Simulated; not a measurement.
# 63SiO₂–14B₂O₃–11Na₂O–11CaO (mol %) glass: how the network is joined

A 63SiO₂–14B₂O₃–11Na₂O–11CaO (mol %) glass at 2.61 g/cm³. 111 atoms were melted at 3000 K with Guillot and Sator's pair potential (2007) with the boron terms of Wang and co-workers (2018) and cooled to 300 K at 100 K/ps. After that the atoms were relaxed with PBE in the fixed cell. At this density PBE finds a pressure of 2.2 GPa: the cell would rather grow.

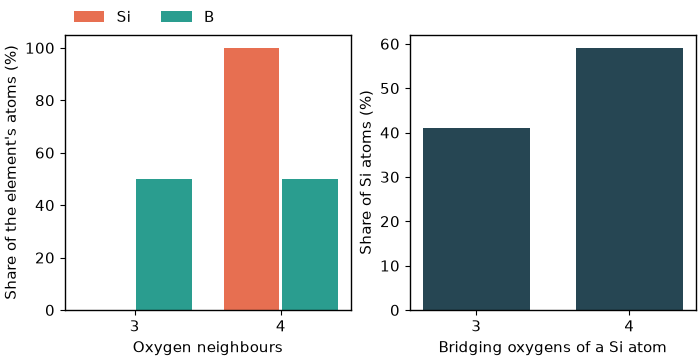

All 22 Si atoms have four oxygen neighbours. Of the 10 B atoms 5 have four oxygen neighbours and 5 have three. Bonds to Na and Ca aren't counted here. An oxygen bridges where it is bound to two or more Si or B atoms: 56 of the 67 oxygens do, 11 hang on one such atom. On average a Si atom has 3.59 bridging oxygens. Neighbouring units (each a Si or B atom with its oxygens) share one corner each, never an edge.

Unless a measurement is named, the values are calculated.

Measured cost: 5 min on 4 threads of Arm Neoverse V2, shared host (relaxation of atoms, PBE, Na8Ca4Si22B10O67, 111 atoms, k-mesh 1×1×1, cutoff 420 eV).
